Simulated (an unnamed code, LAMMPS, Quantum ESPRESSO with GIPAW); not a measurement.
# Hf2Si11O26: from melt to NMR spectrum, part 3 of 3

LAMMPS, the unnamed code and Quantum ESPRESSO with GIPAW; PBE.

So far. Step 3 (Electric field gradients): The largest coupling is 3697.7 MHz, on Hf2 (Hf[6]).

## 5. GIPAW: job nmr

Level of this step: DFT, PBE, plane-wave PAW (pslibrary 1.0.0 recipes), scalar-relativistic, GIPAW shieldings (Quantum ESPRESSO with GIPAW).

Linear response to a magnetic field of long wavelength gives the induced current, and from it the shielding tensor of every atom at once.

Contents of nmr.in:

```
&inputgipaw
  job = 'nmr'
  prefix = 'x'
  tmp_dir = './tmp/'
  restart_mode = 'from_scratch'
  verbosity = 'low'
  q_gipaw = 0.01
  spline_ps = .true.
  conv_threshold = 1.0d-12
  use_nmr_macroscopic_shape = .false.
  pawproj(1) = .true.
  pawproj(2) = .true.
  pawproj(3) = .true.
/
```

Command:

```sh
> mpirun -np 4 gipaw.x -in nmr.in > nmr.out
```

Log:

```text
[banner, memory and clock lines left out]
[a note of our patched build left out]

     Parallelizing q-star over 1 images

     IMPORTANT: XC functional enforced from input :
     Exchange-correlation= PBE
                           (   1   4   3   4   0   0   0)
     Any further DFT definition will be discarded
     Please, verify this is what you really want

     Check: negative core charge=   -0.000003
[...]
projs nearly linearly dependent: l=0  n1,n2= 1, 2  s=  0.99147778
[...]
alpha_pv=    121.5208 eV

     spline_ps is .false., expect some extrapolation errors

     q-space interpolation up to    60.00 Rydberg

     GIPAW job: nmr
     NMR macroscopic correction: no
[...]
Computing the magnetic susceptibility     isolve=0    ethr=  0.1000E-11
     Starting from scratch
     k-point #    1 of     1      pool #  1

     End of magnetic susceptibility calculation

     f-sum rule (1st term):
          -216.0690          0.0734          0.1109
             0.0734       -216.0720          0.0666
             0.1100          0.0699       -216.1056

     f-sum rule (2nd term):
            -4.7062          0.0024         -0.0111
             0.0021         -4.7134         -0.0020
            -0.0108         -0.0020         -4.7000

     f-sum rule (should be  -220.8149):
          -220.7753          0.0757          0.0998
             0.0755       -220.7854          0.0646
             0.0992          0.0678       -220.8055

[... susceptibilities left out ...]
     Contributions to the NMR chemical shifts: -------------------------------

     Macroscopic shape contribution in ppm:                    0.00
             0.0000          0.0000          0.0000
             0.0000          0.0000          0.0000
             0.0000          0.0000          0.0000

     Core contribution in ppm:

     Atom  1  Hf  pos: (  0.385038  0.715461  0.777591)  core sigma:        8993.60
     Atom  2  Hf  pos: (  0.067642  0.831014  0.508374)  core sigma:        8993.60
     Atom  3  Si  pos: (  0.279121  0.449838  0.442536)  core sigma:         837.79
     Atom  4  Si  pos: (  0.425780  0.138908  0.001239)  core sigma:         837.79
     Atom  5  Si  pos: (  0.754449  0.086322  0.231564)  core sigma:         837.79
     Atom  6  Si  pos: (  0.472877  0.509698  0.095641)  core sigma:         837.79
     Atom  7  Si  pos: (  0.242295  0.140378  0.683738)  core sigma:         837.79
[...]
Atom 13  Si  pos: (  0.880563  0.238381  0.732684)  core sigma:         837.79
     Atom 14  O   pos: (  0.518223  0.901534  0.680494)  core sigma:         271.07
     Atom 15  O   pos: (  0.673454  1.040027  0.402621)  core sigma:         271.07
     Atom 16  O   pos: (  0.809903  0.325846  0.906308)  core sigma:         271.07
     Atom 17  O   pos: (  0.127163  0.791319  0.781991)  core sigma:         271.07
     Atom 18  O   pos: (  0.092508  0.402472  0.369278)  core sigma:         271.07
[...]
Atom 39  O   pos: (  0.892685  0.621233  0.378646)  core sigma:         271.07

     Bare contribution in ppm:

     Atom  1  Hf  pos: (  0.385038  0.715461  0.777591)  bare sigma:          19.39
[...]
Atom  2  Hf  pos: (  0.067642  0.831014  0.508374)  bare sigma:          22.26
[...]
Atom  3  Si  pos: (  0.279121  0.449838  0.442536)  bare sigma:         -25.83
[...]
Atom  4  Si  pos: (  0.425780  0.138908  0.001239)  bare sigma:         -25.74
[...]
Atom  5  Si  pos: (  0.754449  0.086322  0.231564)  bare sigma:         -25.15
[...]
Atom  6  Si  pos: (  0.472877  0.509698  0.095641)  bare sigma:         -26.49
[...]
Atom  7  Si  pos: (  0.242295  0.140378  0.683738)  bare sigma:         -25.32
[...]
Atom 13  Si  pos: (  0.880563  0.238381  0.732684)  bare sigma:         -25.94
[...]
Atom 15  O   pos: (  0.673454  1.040027  0.402621)  Total sigma:         209.23
[...]
O      15    anisotropy:     85.74    eta:    0.1014
[...]
Atom 16  O   pos: (  0.809903  0.325846  0.906308)  Total sigma:         205.79
[...]
O      16    anisotropy:     65.36    eta:    0.4581
[...]
Atom 17  O   pos: (  0.127163  0.791319  0.781991)  Total sigma:          83.52
[...]
O      17    anisotropy:    -74.60    eta:    0.8713
[...]
Atom 18  O   pos: (  0.092508  0.402472  0.369278)  Total sigma:         190.86
[...]
O      18    anisotropy:     55.99    eta:    0.3264
[...]
Atom 19  O   pos: (  0.355984  0.692683  1.029810)  Total sigma:          36.45
[...]
O      19    anisotropy:    238.34    eta:    0.2577
[...]
Atom 20  O   pos: (  0.933665  0.029918  0.149426)  Total sigma:         211.08
[...]
O      20    anisotropy:     85.23    eta:    0.2240
[...]
Atom 21  O   pos: (  0.154238  1.072472  0.580409)  Total sigma:          91.54
[...]
O      21    anisotropy:    166.92    eta:    0.8636
[...]
Atom 22  O   pos: (  0.369834  0.085779  0.841614)  Total sigma:         202.89
[...]
O      22    anisotropy:     50.99    eta:    0.6876
[...]
Atom 23  O   pos: (  0.874964  0.387074  0.592751)  Total sigma:         184.09
[...]
O      23    anisotropy:     76.80    eta:    0.2198
[...]
Atom 24  O   pos: (  0.849484  0.870637  0.638382)  Total sigma:         169.59
[...]
O      24    anisotropy:     50.28    eta:    0.8478
[...]
Atom 25  O   pos: (  0.680377  0.509699  0.076801)  Total sigma:         191.05
[...]
O      25    anisotropy:     49.18    eta:    0.4512
[...]
Atom 26  O   pos: (  0.859373  0.654929  0.912922)  Total sigma:         205.12
[...]
O      26    anisotropy:     84.50    eta:    0.0940
[...]
Atom 27  O   pos: (  0.601494  0.078196  0.093381)  Total sigma:         222.29
[...]
O      27    anisotropy:     84.20    eta:    0.1221
[...]
Atom 28  O   pos: (  0.263180  0.636926  0.544087)  Total sigma:          69.86
[...]
O      28    anisotropy:    -59.70    eta:    0.3454
[...]
Atom 29  O   pos: (  0.569144  0.546821  0.782263)  Total sigma:          18.06
[...]
O      29    anisotropy:    293.78    eta:    0.2834
[...]
Atom 30  O   pos: (  0.100177  0.897295  0.273334)  Total sigma:          27.49
[...]
O      30    anisotropy:    306.19    eta:    0.6338
[...]
Atom 31  O   pos: (  0.268061  0.077247  0.117313)  Total sigma:         211.60
[...]
O      31    anisotropy:     77.88    eta:    0.0826
[...]
Atom 32  O   pos: (  0.357120  0.360323  1.027913)  Total sigma:         185.63
[...]
O      32    anisotropy:     58.69    eta:    0.1660
[...]
Atom 33  O   pos: ( -0.039903  1.007731  0.994565)  Total sigma:         207.46
[...]
O      33    anisotropy:     76.81    eta:    0.1281
[...]
Atom 34  O   pos: (  0.417195  0.486522  0.293957)  Total sigma:         222.04
[...]
O      34    anisotropy:     88.30    eta:    0.1144
[...]
Atom 35  O   pos: (  0.077569  0.215846  0.787539)  Total sigma:         190.31
[...]
O      35    anisotropy:     74.70    eta:    0.3371
[...]
Atom 36  O   pos: (  0.753562  0.081744  0.691795)  Total sigma:         204.73
[...]
O      36    anisotropy:     70.51    eta:    0.2208
[...]
Atom 37  O   pos: (  0.771399  0.278489  0.304730)  Total sigma:         199.35
[...]
O      37    anisotropy:     56.04    eta:    0.8386
[...]
Atom 38  O   pos: (  0.331445  0.298791  0.574886)  Total sigma:         204.57
[...]
O      38    anisotropy:     83.34    eta:    0.2272
[...]
Atom 39  O   pos: (  0.892685  0.621233  0.378646)  Total sigma:          31.82
[...]
O      39    anisotropy:    234.46    eta:    0.4393
[...]
```

This build of gipaw.x prints that it isn't audited and that its numbers are no references by themselves.

The f-sum rule, a check on cutoff and mesh, is missed by at most 0.040 electrons on its diagonal, or 0.001 an atom. Its off-diagonal terms don't vanish on a single k-point.

## 6. NMR parameters atom by atom

A spectrum shows classes of sites and no single atoms, so each atom is labelled by its neighbours.

Reference lines, from the same functional and files: 29Si: δ = (307.6 − σ) / 1.246, zero at TMS, fitted to 11 measured sites in Al2Si2O5(OH)4, Al2SiO5, BaSiO3, Li2Si2O5, LiAlSi2O6, Mg3Si4O10(OH)2, Na2Si2O5, SiO2 and SrLi2SiO4 and others, with a scatter of 1.4 ppm (standard error over the points kept). Those crystals were relaxed in atoms and cell by the unnamed code on the PAW set used for this model (soft_1). The σ that goes into the line is σ_iso plus the shape term of a spherical sample, 6.7 ppm here. The silicon line rests on four-coordinate oxides alone. Of the shifts, some of 29Si (fitted from -108.5 to -68 ppm) lie beyond the fitted range, where the error can exceed the scatter.

The shieldings hold no macroscopic shape term. Neighbours count within bond cut-offs, each next neighbour once, also across a shared edge; Qn counts bridges to any network cation, and angles are those at anions between two network cations; modifiers count anions within a fixed reach (Li 2.6, Na and Ca 3.0, Sr 3.2, Ba 3.4, K 3.45 Å to O), and bonds to H stay out of an anion's mean; (×n) marks like atoms. Qn is a tetrahedron with n bridging anions; a number in brackets is a coordination number. C_Q is for 17O and 177Hf.

| atom | surroundings | further | mean bond (Å) | bridge angle (°) | σ_iso (ppm) | span (ppm) | δ_iso (ppm) | C_Q (MHz) | η_Q |
| --- | --- | --- | --- | --- | --- | --- | --- | --- | --- |
| Hf1 | Hf[5] | next 1 Hf, 5 Si (an anion bridges three) (a shared edge) | 2.050 | 137 | 4691 | 1033 | - | 3202.3 | 0.18 |
| Hf2 | Hf[6] | next 1 Hf, 6 Si (an anion bridges three) (a shared edge) | 2.135 | 142 | 4859 | 825 | - | 3697.7 | 0.41 |
| Si3 | Q4 | next 2 Hf, 3 Si (an anion bridges three) | 1.646 | 141 | 424.9 | 43.8 | -99.6 | - | - |
| Si4 | Q4 | next 4 Si | 1.633 | 143 | 432.8 | 18.6 | -105.9 | - | - |
| Si5 | Q4 | next 4 Si | 1.636 | 153 | 445.7 | 24.4 | -116.2 | - | - |
| Si6 | Q4 | next 1 Hf, 3 Si | 1.638 | 133 | 416.9 | 55.3 | -93.1 | - | - |
| Si7 | Q4 | next 1 Hf, 3 Si | 1.651 | 144 | 428.9 | 73.8 | -102.8 | - | - |
| Si8 | Q4 | next 2 Hf, 3 Si (an anion bridges three) (a shared edge) | 1.629 | 149 | 428.0 | 71.4 | -102.1 | - | - |
| Si9 | Q4 | next 1 Hf, 3 Si | 1.622 | 149 | 440.5 | 31.3 | -112.1 | - | - |
| Si10 | Q4 | next 2 Hf, 3 Si (an anion bridges three) | 1.640 | 151 | 435.1 | 64.8 | -107.7 | - | - |
| Si11 | Q4 | next 1 Hf, 3 Si | 1.634 | 132 | 420.5 | 20.8 | -96.0 | - | - |
| Si12 | Q4 | next 1 Hf, 3 Si | 1.637 | 136 | 426.2 | 63.9 | -100.6 | - | - |
| Si13 | Q4 | next 4 Si | 1.624 | 141 | 429.2 | 29.9 | -103.0 | - | - |
| O14 | bridging Hf-O-Si | - | 1.791 | 158 | 65.5 | - | - | -4.54 | 0.25 |
| O15 | bridging Si-O-Si | - | 1.645 | 147 | 209.2 | - | - | -6.61 | 0.04 |
| O16 | bridging Si-O-Si | - | 1.637 | 127 | 205.8 | - | - | -5.76 | 0.38 |
| O17 | O on 3 (HfHfSi) | - | 1.994 | - | 83.5 | - | - | -3.68 | 0.58 |
| O18 | bridging Si-O-Si | - | 1.642 | 130 | 190.9 | - | - | -5.54 | 0.43 |
| O19 | bridging Hf-O-Si | - | 1.823 | 122 | 36.5 | - | - | -3.88 | 0.38 |
| O20 | bridging Si-O-Si | - | 1.623 | 165 | 211.1 | - | - | -6.92 | 0.03 |
| O21 | bridging Hf-O-Si | - | 1.861 | 160 | 91.5 | - | - | -4.68 | 0.40 |
| O22 | bridging Si-O-Si | - | 1.652 | 130 | 202.9 | - | - | -6.24 | 0.22 |
| O23 | bridging Si-O-Si | - | 1.623 | 141 | 184.1 | - | - | -5.36 | 0.26 |
| O24 | O on 3 (HfSiSi) | - | 1.904 | - | 169.6 | - | - | 5.52 | 0.81 |
| O25 | bridging Si-O-Si | - | 1.642 | 119 | 191.0 | - | - | -5.40 | 0.57 |
| O26 | bridging Si-O-Si | - | 1.609 | 152 | 205.1 | - | - | -6.02 | 0.24 |
| O27 | bridging Si-O-Si | - | 1.635 | 156 | 222.3 | - | - | -6.99 | 0.14 |
| O28 | O on 3 (HfHfSi) | - | 2.019 | - | 69.9 | - | - | 4.26 | 0.81 |
| O29 | bridging Hf-O-Si | - | 1.805 | 131 | 18.1 | - | - | -3.89 | 0.23 |
| O30 | bridging Hf-O-Si | - | 1.779 | 139 | 27.5 | - | - | -3.77 | 0.52 |
| O31 | bridging Si-O-Si | - | 1.620 | 148 | 211.6 | - | - | -6.25 | 0.26 |
| O32 | bridging Si-O-Si | - | 1.630 | 138 | 185.6 | - | - | -5.63 | 0.41 |
| O33 | bridging Si-O-Si | - | 1.617 | 145 | 207.5 | - | - | -6.04 | 0.24 |
| O34 | bridging Si-O-Si | - | 1.634 | 153 | 222.0 | - | - | -6.87 | 0.15 |
| O35 | bridging Si-O-Si | - | 1.635 | 148 | 190.3 | - | - | -6.42 | 0.28 |
| O36 | bridging Si-O-Si | - | 1.620 | 148 | 204.7 | - | - | -6.16 | 0.11 |
| O37 | bridging Si-O-Si | - | 1.636 | 145 | 199.3 | - | - | -6.92 | 0.18 |
| O38 | bridging Si-O-Si | - | 1.658 | 140 | 204.6 | - | - | -6.75 | 0.11 |
| O39 | bridging Hf-O-Si | - | 1.820 | 128 | 31.8 | - | - | -4.47 | 0.49 |

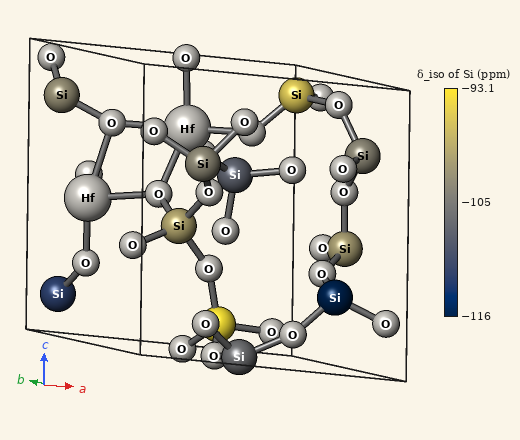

The Si atoms coloured by δ_iso. Some periodic images of atoms are drawn too.

Gathered by surroundings (P_Q = |C_Q| (1 + η²/3)^½):

| nucleus | surroundings | atoms | scale | mean (ppm) | range (ppm) | mean P_Q (MHz) |
| --- | --- | --- | --- | --- | --- | --- |
| 29Si | Q4 | 11 | δ_iso | -103.5 | -116.2 to -93.1 | - |
| 17O | bridging Hf-O-Si | 6 | σ_iso | 45.1 | 18.1 to 91.5 | 4.31 |
| 17O | O on 3 (HfHfSi) | 2 | σ_iso | 76.7 | 69.9 to 83.5 | 4.29 |
| 17O | O on 3 (HfSiSi) | 1 | σ_iso | 169.6 | - | 6.10 |
| 17O | bridging Si-O-Si | 17 | σ_iso | 202.8 | 184.1 to 222.3 | 6.30 |
| 177Hf | Hf[5] | 1 | σ_iso | 4691 | - | 3220.39 |
| 177Hf | Hf[6] | 1 | σ_iso | 4859 | - | 3801.22 |

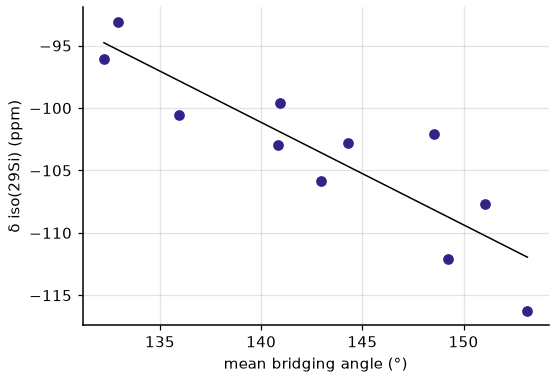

δ_iso of the Q4 sites against their mean bridging angle, with a straight-line fit.

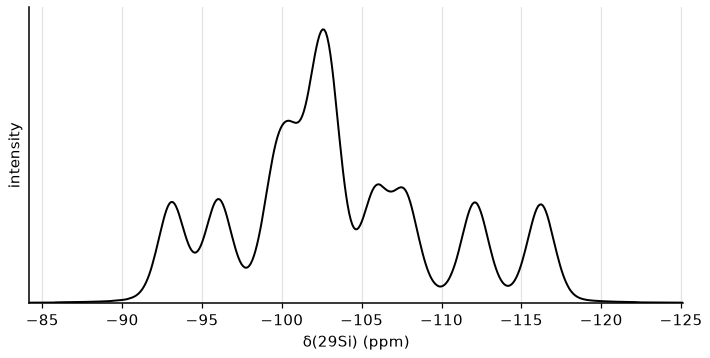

Simulated spectrum: 29Si MAS at 30 kHz, 16.4 T (138.8 MHz), lines broadened by 2 ppm; rigid lattice, with dipolar and J couplings left out. Well-separated maxima, weaker and overlapping ones left out (ppm: height): -93.1: 0.37, -96.0: 0.38, -102.6: 1.00, -106.1: 0.43, -112.0: 0.37, -116.2: 0.36.

## 7. What the settings change

One setting is changed on the same model to see how far the values hang on it.

Mean and r.m.s. change of σ_iso (ppm) by element against the run above.

| run | Si mean | Si r.m.s. | O mean | O r.m.s. | Hf mean | Hf r.m.s. |
| --- | --- | --- | --- | --- | --- | --- |
| GIPAW's own projectors | +0.4 | 0.4 | -2.5 | 2.5 | +6.0 | 6.0 |

## 8. Summary of results

```yaml
non_bridging_anions_per_network_cation: 0.00
29si_in_q4: 11 atoms, mean δ_iso -103.5 ppm
17o_bridging_hf_o_si: 6 atoms, mean σ_iso 45.1 ppm, mean P_Q 4.31 MHz
17o_o_on_3_hfhfsi: 2 atoms, mean σ_iso 76.7 ppm, mean P_Q 4.29 MHz
17o_o_on_3_hfsisi: 1 atom, mean σ_iso 169.6 ppm, mean P_Q 6.10 MHz
17o_bridging_si_o_si: 17 atoms, mean σ_iso 202.8 ppm, mean P_Q 6.30 MHz
177hf_hf_with_5_neighbours: 1 atom, mean σ_iso 4691 ppm, mean P_Q 3220.39 MHz
177hf_hf_with_6_neighbours: 1 atom, mean σ_iso 4859 ppm, mean P_Q 3801.22 MHz
```

What this shows: The 39 atoms fall into 7 classes of surroundings; 29Si covers δ_iso -116.2 to -93.1 ppm over Q4. Over the 11 sites of class Q4, δ_iso falls with the mean bridging angle, by 0.82 ppm for each degree (correlation -0.88). The cell grew by 2.1 % in volume. With GIPAW's own projectors the shieldings of Hf move most, by 6.0 ppm r.m.s. A cell this small, quenched at 20 K/ps, samples local units but gives no reliable shares of them. The swapped cations sit on sites inherited from the quenched model, so the network has not adjusted to them beyond a local relaxation. In tests on four oxide crystals this set-up gave field gradients 4 to 9 % above those of a second PAW code at oxygen, and 6 % below at Al in corundum. Spin-orbit coupling is missing, which matters for the heavy atoms and their light neighbours. Semilocal functionals place the empty d states of Hf too low, which deshields neighbouring O and F too much. The response used a single k-point, (¼, ¼, ¼). In tests on three oxide cells of about 25 atoms that left errors of 1 to 3.5 ppm on Si and Al, under 1 ppm on B, Li and H and 5 to 12 ppm on O (r.m.s., against a shifted 2×2×2 mesh); other nuclei were not tested. Spans missed by up to 10 ppm on Si and Al and by tens of ppm on O, so none are given for anions.

[Banner, clock, file and message-heading lines were taken out of the pw.x and gipaw.x logs.]

[Logs are printed without paths, hosts, clocks, repeated set-up lines and the standing remarks that a program may print on its own settings, such as how far it seeks lower states.]

[Hosts, paths, dates, database ids (printed as entryN), source tags and the programs' standing remarks are cut or masked in the printed files.]

[Where a shifted k mesh is named, it is that of the shielding runs; field gradients and relaxations by the unnamed code can have run on the unshifted mesh.]

[This study's Quantum ESPRESSO runs used a patched development version (8.0dev).]
